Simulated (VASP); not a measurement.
Run report: Si, molecular dynamics (part 1 of 5)

The run: molecular dynamics of Si (Fd-3m, 16 atoms in the cell). Method and program: Kohn-Sham DFT of a periodic cell, PBE with D3(BJ), VASP PAW PBE potentials, recommended, no spin polarisation (VASP 6.6.1).

The structure was built on a prototype by a generator; it need not be a known phase. It belongs to a series of runs on one base structure; here: dynamics from the start.

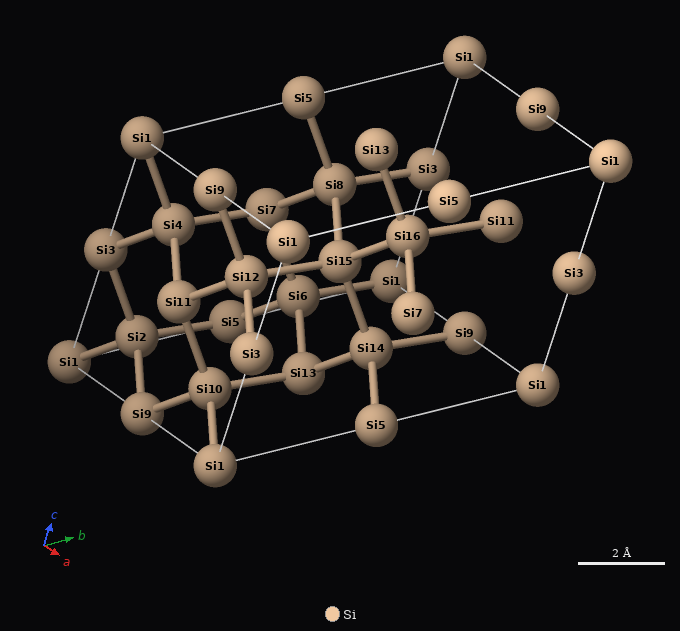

*The starting structure (ball-and-stick view of the cell of the calculation, seen slightly off an axis; atoms are numbered from 1 in the order of the input).*

**INCAR**
```
ALGO     = Fast           # electronic algorithm
EDIFF    = 1E-5           # SCF threshold, eV
ENCUT    = 520            # plane-wave cutoff, eV
GGA      = PE             # functional
IBRION   = 0              # ionic algorithm
ISIF     = 2              # what is computed and relaxed
ISMEAR   = -1             # smearing method
ISYM     = 0            
IVDW     = 12             # dispersion correction
LANGEVIN_GAMMA= 20           
LASPH    = T              # aspherical terms in the spheres
LCHARG   = T              # write CHGCAR
LREAL    = Auto         
LWAVE    = F              # write WAVECAR
MDALGO   = 3            
NELM     = 100            # most SCF steps
NELMIN   = 4            
NSW      = 40             # ionic steps
POTIM    = 1.5            # step
PREC     = Accurate       # precision mode
RANDOM_SEED= 135205 0 0   
SIGMA    = 0.24           # smearing width, eV
TEBEG    = 2800.0       
TEEND    = 2800.0
```

**KPOINTS**
```
k-points
0
Gamma
  2 2 2
```

**POSCAR**
```
Si
1.0
    0.0000000000      5.6052810000      5.6052810000
    5.6052810000      0.0000000000      5.6052810000
    5.6052810000      5.6052810000      0.0000000000
Si
16
Direct
    0.0000000000      0.0000000000      0.0000000000
    0.1250000000      0.1250000000      0.1250000000
    0.0000000000      0.0000000000      0.5000000000
    0.1250000000      0.1250000000      0.6250000000
    0.0000000000      0.5000000000      0.0000000000
    0.1250000000      0.6250000000      0.1250000000
    0.0000000000      0.5000000000      0.5000000000
    0.1250000000      0.6250000000      0.6250000000
    0.5000000000      0.0000000000      0.0000000000
    0.6250000000      0.1250000000      0.1250000000
    0.5000000000      0.0000000000      0.5000000000
    0.6250000000      0.1250000000      0.6250000000
    0.5000000000      0.5000000000      0.0000000000
    0.6250000000      0.6250000000      0.1250000000
    0.5000000000      0.5000000000      0.5000000000
    0.6250000000      0.6250000000      0.6250000000
```

Hardware: 1 thread of Intel Xeon (Sapphire Rapids), 256 GiB of memory available, shared host.

Run as:
```bash
cat potpaw_PBE.64/Si/POTCAR > POTCAR
mpirun -np 1 vasp_std > vasp.out
```

**OSZICAR**
```
N       E                     dE             d eps       ncg     rms          rms(c)
DAV:   1     0.161041138477E+03    0.16104E+03   -0.23867E+04   656   0.126E+03
DAV:   2    -0.711126309491E+02   -0.23215E+03   -0.22060E+03   800   0.174E+02
DAV:   3    -0.858218693629E+02   -0.14709E+02   -0.14292E+02   856   0.398E+01
DAV:   4    -0.861768986234E+02   -0.35503E+00   -0.35096E+00   776   0.696E+00
DAV:   5    -0.861870899479E+02   -0.10191E-01   -0.10103E-01   782   0.116E+00    0.124E+01
RMM:   6    -0.854051214183E+02    0.78197E+00   -0.38650E-01   656   0.197E+00    0.752E+00
RMM:   7    -0.850251412040E+02    0.37998E+00   -0.10462E+00   663   0.343E+00    0.406E-01
RMM:   8    -0.850439586483E+02   -0.18817E-01   -0.10638E-01   673   0.126E+00    0.223E-01
RMM:   9    -0.850473301991E+02   -0.33716E-02   -0.27259E-02   700   0.607E-01    0.250E-01
RMM:  10    -0.850479973070E+02   -0.66711E-03   -0.44269E-03   709   0.283E-01    0.202E-01
RMM:  11    -0.850486359644E+02   -0.63866E-03   -0.34239E-03   661   0.224E-01    0.240E-01
RMM:  12    -0.850487347705E+02   -0.98806E-04   -0.75123E-04   693   0.107E-01    0.436E-02
RMM:  13    -0.850487731582E+02   -0.38388E-04   -0.41106E-04   655   0.515E-02    0.783E-02
RMM:  14    -0.850487916240E+02   -0.18466E-04   -0.18182E-04   448   0.196E-02    0.747E-02
RMM:  15    -0.850488090600E+02   -0.17436E-04   -0.17552E-04   355   0.102E-02    0.696E-02
RMM:  16    -0.850488205347E+02   -0.11475E-04   -0.11003E-04   357   0.992E-03    0.350E-03
RMM:  17    -0.850488319707E+02   -0.11436E-04   -0.10711E-04   351   0.597E-03    0.378E-02
RMM:  18    -0.850488396688E+02   -0.76981E-05   -0.70188E-05   110   0.289E-03
      1 T=  2792. E= -.83905670E+02 F= -.89679939E+02 E0= -.89474534E+02  EK= 0.57743E+01 SP= 0.00E+00 SK= 0.00E+00
       N       E                     dE             d eps       ncg     rms          rms(c)
DAV:   1    -0.849829718784E+02    0.65860E-01   -0.20914E+00   684   0.540E+00    0.639E-01
RMM:   2    -0.849926001969E+02   -0.96283E-02   -0.11425E-01   663   0.146E+00    0.259E-01
RMM:   3    -0.849939940334E+02   -0.13938E-02   -0.21035E-02   716   0.689E-01    0.117E-01
RMM:   4    -0.849942885466E+02   -0.29451E-03   -0.43208E-03   761   0.309E-01    0.612E-02
RMM:   5    -0.849943569252E+02   -0.68379E-04   -0.87861E-04   743   0.133E-01    0.117E-02
RMM:   6    -0.849943841195E+02   -0.27194E-04   -0.27645E-04   745   0.637E-02    0.715E-03
RMM:   7    -0.849943936616E+02   -0.95422E-05   -0.10184E-04   503   0.241E-02    0.203E-03
RMM:   8    -0.849943990121E+02   -0.53505E-05   -0.54132E-05   400   0.119E-02
      2 T=  2883. E= -.83667572E+02 F= -.89629508E+02 E0= -.89420555E+02  EK= 0.59619E+01 SP= 0.00E+00 SK= 0.00E+00
       N       E                     dE             d eps       ncg     rms          rms(c)
DAV:   1    -0.848372913087E+02    0.15710E+00   -0.10420E-01   758   0.221E+00    0.273E-01
RMM:   2    -0.848405802133E+02   -0.32889E-02   -0.34012E-02   663   0.736E-01    0.723E-02
RMM:   3    -0.848409511934E+02   -0.37098E-03   -0.41547E-03   708   0.305E-01    0.802E-02
RMM:   4    -0.848410025123E+02   -0.51319E-04   -0.88495E-04   738   0.136E-01    0.605E-02
RMM:   5    -0.848410033748E+02   -0.86252E-06   -0.22163E-04   723   0.650E-02    0.961E-03
RMM:   6    -0.848410103606E+02   -0.69858E-05   -0.71712E-05   648   0.349E-02
      3 T=  2925. E= -.83440935E+02 F= -.89489602E+02 E0= -.89270723E+02  EK= 0.60487E+01 SP= 0.00E+00 SK= 0.00E+00
       N       E                     dE             d eps       ncg     rms          rms(c)
DAV:   1    -0.845958303109E+02    0.24517E+00   -0.95589E-02   750   0.220E+00    0.260E-01
RMM:   2    -0.845988215120E+02   -0.29912E-02   -0.30872E-02   657   0.722E-01    0.681E-02
RMM:   3    -0.845991394277E+02   -0.31792E-03   -0.36719E-03   706   0.298E-01    0.771E-02
RMM:   4    -0.845991832131E+02   -0.43785E-04   -0.88256E-04   746   0.136E-01    0.547E-02
RMM:   5    -0.845991907938E+02   -0.75806E-05   -0.22350E-04   730   0.626E-02    0.142E-02
RMM:   6    -0.845991988281E+02   -0.80343E-05   -0.78802E-05   570   0.324E-02
      4 T=  2961. E= -.83151760E+02 F= -.89275209E+02 E0= -.89041021E+02  EK= 0.61234E+01 SP= 0.00E+00 SK= 0.00E+00
       N       E                     dE             d eps       ncg     rms          rms(c)
DAV:   1    -0.842781768521E+02    0.32101E+00   -0.13356E-01   758   0.224E+00    0.280E-01
RMM:   2    -0.842816074668E+02   -0.34306E-02   -0.35333E-02   657   0.764E-01    0.757E-02
RMM:   3    -0.842819382421E+02   -0.33078E-03   -0.39097E-03   700   0.317E-01    0.815E-02
RMM:   4    -0.842819854583E+02   -0.47216E-04   -0.88541E-04   730   0.145E-01    0.607E-02
RMM:   5    -0.842819870595E+02   -0.16012E-05   -0.21684E-04   724   0.676E-02    0.874E-03
RMM:   6    -0.842819934643E+02   -0.64048E-05   -0.67309E-05   625   0.357E-02
      5 T=  2980. E= -.82844059E+02 F= -.89006953E+02 E0= -.88752518E+02  EK= 0.61629E+01 SP= 0.00E+00 SK= 0.00E+00
       N       E                     dE             d eps       ncg     rms          rms(c)
DAV:   1    -0.839119084268E+02    0.37008E+00   -0.11176E-01   726   0.213E+00    0.269E-01
RMM:   2    -0.839149250430E+02   -0.30166E-02   -0.31027E-02   657   0.734E-01    0.726E-02
RMM:   3    -0.839152234302E+02   -0.29839E-03   -0.33355E-03   704   0.295E-01    0.814E-02
RMM:   4    -0.839152703194E+02   -0.46889E-04   -0.74031E-04   742   0.133E-01    0.631E-02
RMM:   5    -0.839152723135E+02   -0.19941E-05   -0.18890E-04   708   0.630E-02    0.790E-03
RMM:   6    -0.839152779379E+02   -0.56244E-05   -0.61295E-05   598   0.336E-02
      6 T=  2910. E= -.82690747E+02 F= -.88709421E+02 E0= -.88430883E+02  EK= 0.60187E+01 SP= 0.00E+00 SK= 0.00E+00
       N       E                     dE             d eps       ncg     rms          rms(c)
DAV:   1    -0.835007991763E+02    0.41447E+00   -0.91499E-02   766   0.205E+00    0.236E-01
RMM:   2    -0.835035127604E+02   -0.27136E-02   -0.28075E-02   657   0.685E-01    0.662E-02
RMM:   3    -0.835037696923E+02   -0.25693E-03   -0.30408E-03   700   0.281E-01    0.713E-02
RMM:   4    -0.835037930313E+02   -0.23339E-04   -0.65197E-04   726   0.128E-01    0.511E-02
RMM:   5    -0.835037914186E+02    0.16126E-05   -0.16919E-04   708   0.596E-02    0.672E-03
RMM:   6    -0.835037965118E+02   -0.50932E-05   -0.52983E-05   546   0.316E-02
      7 T=  2798. E= -.82588331E+02 F= -.88374543E+02 E0= -.88069925E+02  EK= 0.57862E+01 SP= 0.00E+00 SK= 0.00E+00
       N       E                     dE             d eps       ncg     rms          rms(c)
DAV:   1    -0.830611015372E+02    0.44269E+00   -0.78040E-02   728   0.191E+00    0.226E-01
RMM:   2    -0.830634640723E+02   -0.23625E-02   -0.24434E-02   657   0.634E-01    0.616E-02
RMM:   3    -0.830637070499E+02   -0.24298E-03   -0.27065E-03   710   0.262E-01    0.667E-02
RMM:   4    -0.830637373542E+02   -0.30304E-04   -0.58293E-04   742   0.119E-01    0.504E-02
RMM:   5    -0.830637333289E+02    0.40252E-05   -0.14934E-04   700   0.563E-02    0.592E-03
RMM:   6    -0.830637382639E+02   -0.49349E-05   -0.50104E-05   517   0.302E-02
      8 T=  2515. E= -.82804784E+02 F= -.88006787E+02 E0= -.87674669E+02  EK= 0.52020E+01 SP= 0.00E+00 SK= 0.00E+00
       N       E                     dE             d eps       ncg     rms          rms(c)
DAV:   1    -0.826216335241E+02    0.44210E+00   -0.12500E-01   710   0.190E+00    0.219E-01
RMM:   2    -0.826239367751E+02   -0.23033E-02   -0.23939E-02   657   0.640E-01    0.672E-02
RMM:   3    -0.826241635979E+02   -0.22682E-03   -0.27950E-03   707   0.269E-01    0.637E-02
RMM:   4    -0.826241908179E+02   -0.27220E-04   -0.63948E-04   732   0.123E-01    0.410E-02
RMM:   5    -0.826241968073E+02   -0.59895E-05   -0.14411E-04   725   0.557E-02    0.109E-02
RMM:   6    -0.826242014901E+02   -0.46828E-05   -0.46996E-05   481   0.286E-02
      9 T=  2294. E= -.82883267E+02 F= -.87628228E+02 E0= -.87269145E+02  EK= 0.47450E+01 SP= 0.00E+00 SK= 0.00E+00
       N       E                     dE             d eps       ncg     rms          rms(c)
DAV:   1    -0.821951245299E+02    0.42907E+00   -0.14194E-01   708   0.193E+00    0.224E-01
RMM:   2    -0.821976516086E+02   -0.25271E-02   -0.26378E-02   657   0.654E-01    0.695E-02
RMM:   3    -0.821979145485E+02   -0.26294E-03   -0.31636E-03   716   0.281E-01    0.649E-02
RMM:   4    -0.821979314871E+02   -0.16939E-04   -0.63921E-04   741   0.128E-01    0.425E-02
RMM:   5    -0.821979307959E+02    0.69114E-06   -0.15707E-04   705   0.587E-02    0.674E-03
RMM:   6    -0.821979351076E+02   -0.43117E-05   -0.46504E-05   497   0.304E-02
     10 T=  2079. E= -.82951945E+02 F= -.87251703E+02 E0= -.86866999E+02  EK= 0.42998E+01 SP= 0.00E+00 SK= 0.00E+00
       N       E                     dE             d eps       ncg     rms          rms(c)
DAV:   1    -0.818732781185E+02    0.32465E+00   -0.16688E-01   692   0.188E+00    0.210E-01
RMM:   2    -0.818753509861E+02   -0.20729E-02   -0.22095E-02   658   0.620E-01    0.751E-02
RMM:   3    -0.818755890482E+02   -0.23806E-03   -0.29527E-03   712   0.270E-01    0.701E-02
RMM:   4    -0.818756136882E+02   -0.24640E-04   -0.61445E-04   744   0.122E-01    0.439E-02
RMM:   5    -0.818756172220E+02   -0.35338E-05   -0.15218E-04   709   0.562E-02    0.561E-03
RMM:   6    -0.818756211439E+02   -0.39219E-05   -0.47075E-05   486   0.288E-02
     11 T=  1808. E= -.83223538E+02 F= -.86962706E+02 E0= -.86557633E+02  EK= 0.37392E+01 SP= 0.00E+00 SK= 0.00E+00
       N       E                     dE             d eps       ncg     rms          rms(c)
DAV:   1    -0.816463086693E+02    0.22931E+00   -0.97012E-02   716   0.163E+00    0.187E-01
RMM:   2    -0.816479282860E+02   -0.16196E-02   -0.16945E-02   657   0.538E-01    0.603E-02
RMM:   3    -0.816481187265E+02   -0.19044E-03   -0.21648E-03   712   0.233E-01    0.547E-02
RMM:   4    -0.816481334713E+02   -0.14745E-04   -0.44736E-04   751   0.105E-01    0.324E-02
RMM:   5    -0.816481362828E+02   -0.28115E-05   -0.97696E-05   672   0.469E-02
     12 T=  1605. E= -.83435001E+02 F= -.86753933E+02 E0= -.86334668E+02  EK= 0.33189E+01 SP= 0.00E+00 SK= 0.00E+00
       N       E                     dE             d eps       ncg     rms          rms(c)
DAV:   1    -0.814736358485E+02    0.17450E+00   -0.19980E-01   682   0.192E+00    0.227E-01
RMM:   2    -0.814755741541E+02   -0.19383E-02   -0.21167E-02   657   0.618E-01    0.813E-02
RMM:   3    -0.814758278378E+02   -0.25368E-03   -0.31349E-03   713   0.277E-01    0.627E-02
RMM:   4    -0.814758624680E+02   -0.34630E-04   -0.65010E-04   757   0.126E-01    0.398E-02
RMM:   5    -0.814758687526E+02   -0.62846E-05   -0.14032E-04   712   0.565E-02    0.640E-03
RMM:   6    -0.814758719589E+02   -0.32063E-05   -0.37073E-05   473   0.275E-02
     13 T=  1486. E= -.83523728E+02 F= -.86596967E+02 E0= -.86165499E+02  EK= 0.30732E+01 SP= 0.00E+00 SK= 0.00E+00
       N       E                     dE             d eps       ncg     rms          rms(c)
DAV:   1    -0.813041907755E+02    0.17168E+00   -0.13795E-01   726   0.166E+00    0.189E-01
RMM:   2    -0.813058380561E+02   -0.16473E-02   -0.17533E-02   657   0.549E-01    0.691E-02
RMM:   3    -0.813060038188E+02   -0.16576E-03   -0.23780E-03   708   0.244E-01    0.541E-02
RMM:   4    -0.813060154591E+02   -0.11640E-04   -0.49552E-04   752   0.110E-01    0.331E-02
RMM:   5    -0.813060181776E+02   -0.27185E-05   -0.10347E-04   691   0.473E-02    0.531E-03
RMM:   6    -0.813060210577E+02   -0.28801E-05   -0.28756E-05   440   0.238E-02
     14 T=  1414. E= -.83524136E+02 F= -.86448850E+02 E0= -.86007652E+02  EK= 0.29247E+01 SP= 0.00E+00 SK= 0.00E+00
       N       E                     dE             d eps       ncg     rms          rms(c)
DAV:   1    -0.811742894117E+02    0.13173E+00   -0.22642E-01   691   0.196E+00    0.228E-01
RMM:   2    -0.811762838016E+02   -0.19944E-02   -0.21771E-02   656   0.629E-01    0.851E-02
RMM:   3    -0.811765157993E+02   -0.23200E-03   -0.31064E-03   712   0.280E-01    0.635E-02
RMM:   4    -0.811765486844E+02   -0.32885E-04   -0.64329E-04   748   0.127E-01    0.387E-02
RMM:   5    -0.811765555910E+02   -0.69066E-05   -0.13747E-04   714   0.565E-02    0.578E-03
RMM:   6    -0.811765587803E+02   -0.31892E-05   -0.35734E-05   467   0.274E-02
     15 T=  1476. E= -.83276948E+02 F= -.86329595E+02 E0= -.85879878E+02  EK= 0.30526E+01 SP= 0.00E+00 SK= 0.00E+00
       N       E                     dE             d eps       ncg     rms          rms(c)
DAV:   1    -0.810880155968E+02    0.88540E-01   -0.11471E-01   727   0.162E+00    0.184E-01
RMM:   2    -0.810896227743E+02   -0.16072E-02   -0.16952E-02   656   0.536E-01    0.642E-02
RMM:   3    -0.810897892312E+02   -0.16646E-03   -0.21395E-03   706   0.234E-01    0.526E-02
RMM:   4    -0.810898023045E+02   -0.13073E-04   -0.45718E-04   752   0.107E-01    0.330E-02
RMM:   5    -0.810898023210E+02   -0.16439E-07   -0.89334E-05   675   0.457E-02
     16 T=  1649. E= -.82839977E+02 F= -.86249580E+02 E0= -.85792359E+02  EK= 0.34096E+01 SP= 0.00E+00 SK= 0.00E+00
       N       E                     dE             d eps       ncg     rms          rms(c)
DAV:   1    -0.810189154954E+02    0.70887E-01   -0.95693E-02   712   0.163E+00    0.196E-01
RMM:   2    -0.810206410886E+02   -0.17256E-02   -0.18301E-02   656   0.554E-01    0.597E-02
RMM:   3    -0.810208324247E+02   -0.19134E-03   -0.22196E-03   705   0.237E-01    0.562E-02
RMM:   4    -0.810208511254E+02   -0.18701E-04   -0.47643E-04   760   0.109E-01    0.379E-02
RMM:   5    -0.810208504883E+02    0.63706E-06   -0.99050E-05   678   0.482E-02
     17 T=  1788. E= -.82486586E+02 F= -.86184763E+02 E0= -.85720654E+02  EK= 0.36982E+01 SP= 0.00E+00 SK= 0.00E+00
       N       E                     dE             d eps       ncg     rms          rms(c)
DAV:   1    -0.809566476400E+02    0.64203E-01   -0.12455E-01   694   0.170E+00    0.193E-01
RMM:   2    -0.809584649087E+02   -0.18173E-02   -0.19038E-02   656   0.568E-01    0.644E-02
RMM:   3    -0.809586460642E+02   -0.18116E-03   -0.24536E-03   715   0.249E-01    0.561E-02
RMM:   4    -0.809586580999E+02   -0.12036E-04   -0.52142E-04   757   0.114E-01    0.372E-02
RMM:   5    -0.809586569647E+02    0.11352E-05   -0.11507E-04   688   0.496E-02    0.573E-03
RMM:   6    -0.809586598433E+02   -0.28786E-05   -0.31314E-05   444   0.256E-02
     18 T=  1758. E= -.82487481E+02 F= -.86123377E+02 E0= -.85653667E+02  EK= 0.36359E+01 SP= 0.00E+00 SK= 0.00E+00
       N       E                     dE             d eps       ncg     rms          rms(c)
DAV:   1    -0.809027636753E+02    0.55893E-01   -0.91783E-02   724   0.161E+00    0.193E-01
RMM:   2    -0.809044011553E+02   -0.16375E-02   -0.17033E-02   656   0.532E-01    0.559E-02
RMM:   3    -0.809045744783E+02   -0.17332E-03   -0.20178E-03   711   0.227E-01    0.562E-02
RMM:   4    -0.809045900826E+02   -0.15604E-04   -0.42948E-04   753   0.103E-01    0.387E-02
```

Time and hardware: the PBE+D3(BJ) dynamics run behind this (16 atoms in its input) took 49 min (wall time) on one MPI rank of Intel Xeon Platinum 8488C (Sapphire Rapids). The machine was shared, so the time is rough.
